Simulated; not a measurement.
# Honeycomb PAs bilayer, like faces together from above and from the side

Honeycomb PAs bilayer, like faces together; a = 3.447 Å in the plane. Cell and atoms were relaxed with PBE with D3(BJ) dispersion.

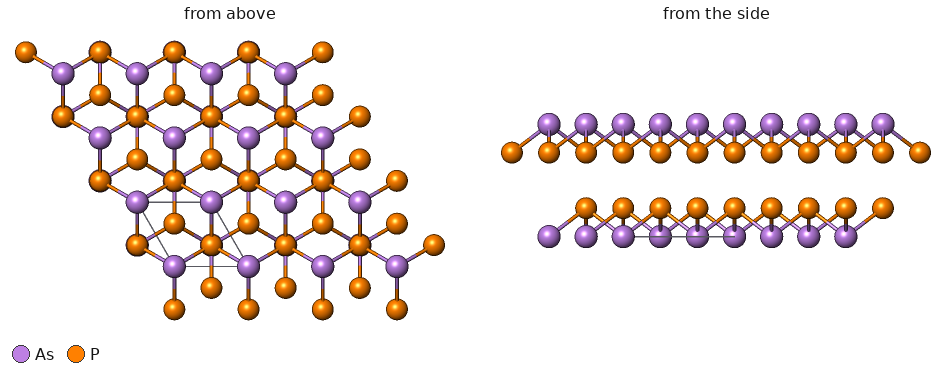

Two layers lie on one another. The gap between them, from the highest nuclei of one to the lowest of the next, measures 2.58 Å, and no bonds cross it. The closest atoms on its two sides are 3.26 Å apart. Each As has three P neighbours, 2.38–2.39 Å away. Each P has three As neighbours, 2.38–2.39 Å away.

Run time: 25 s on 4 threads of Intel Xeon Platinum 8375C at 2.90GHz (Ice Lake), shared host (cell relaxation, PBE-D3(BJ), AsP, 4 atoms, k-mesh 12×12×1, cutoff 420 eV).
